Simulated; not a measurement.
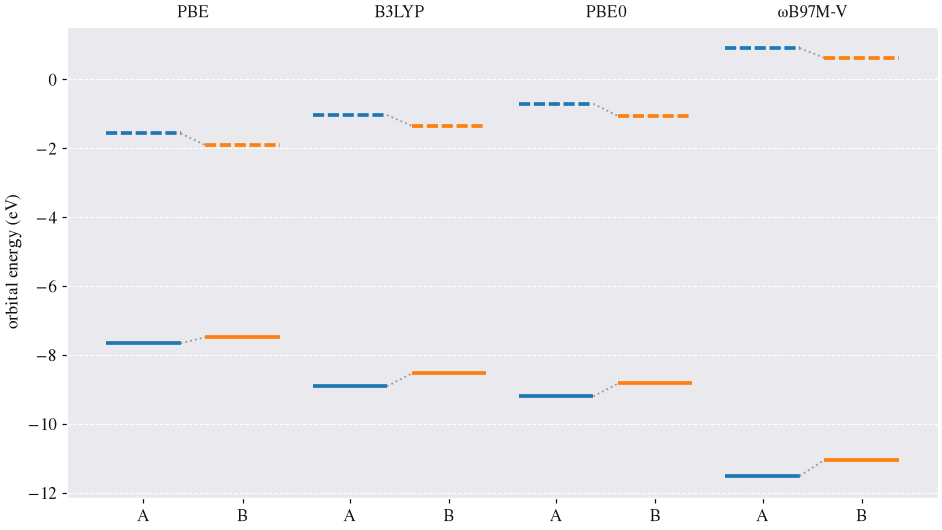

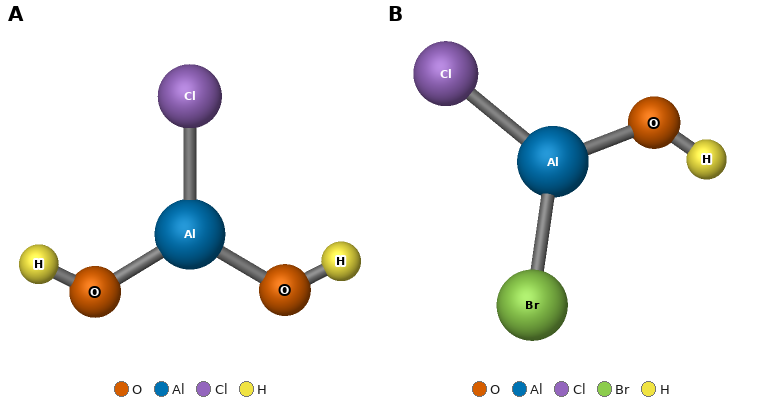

One change: A, AlH₂O₂Cl (SMILES [OH][Al]([OH])[Cl]), becomes B, AlHOBrCl (SMILES [OH][Al]([Cl])[Br]). OH on Al is replaced by Br. HOMO (solid) and LUMO (dashed) computed in def2-TZVPP at PBE0-D4/def2-TZVP geometries, both minima by their frequencies, gas phase. Empty levels above zero depend strongly on the basis.

What does the change do to HOMO and LUMO?

PBE: the HOMO rises by 0.17 eV, the LUMO falls by 0.34 eV, and the separation goes from 6.10 to 5.58 eV. B3LYP: the HOMO rises by 0.37 eV, the LUMO falls by 0.32 eV, and the separation goes from 7.88 to 7.19 eV. PBE0: the HOMO rises by 0.38 eV, the LUMO falls by 0.36 eV, and the separation goes from 8.50 to 7.77 eV. ωB97M-V: the HOMO rises by 0.47 eV, the LUMO falls by 0.29 eV, and the separation goes from 12.43 to 11.67 eV.

Do the functionals agree on the effect?

They agree on the direction for both levels; the HOMO shift lies between 0.17 and 0.47 eV and the LUMO shift between −0.36 and −0.29 eV, while the separations themselves differ by up to 6.3 eV between functionals.
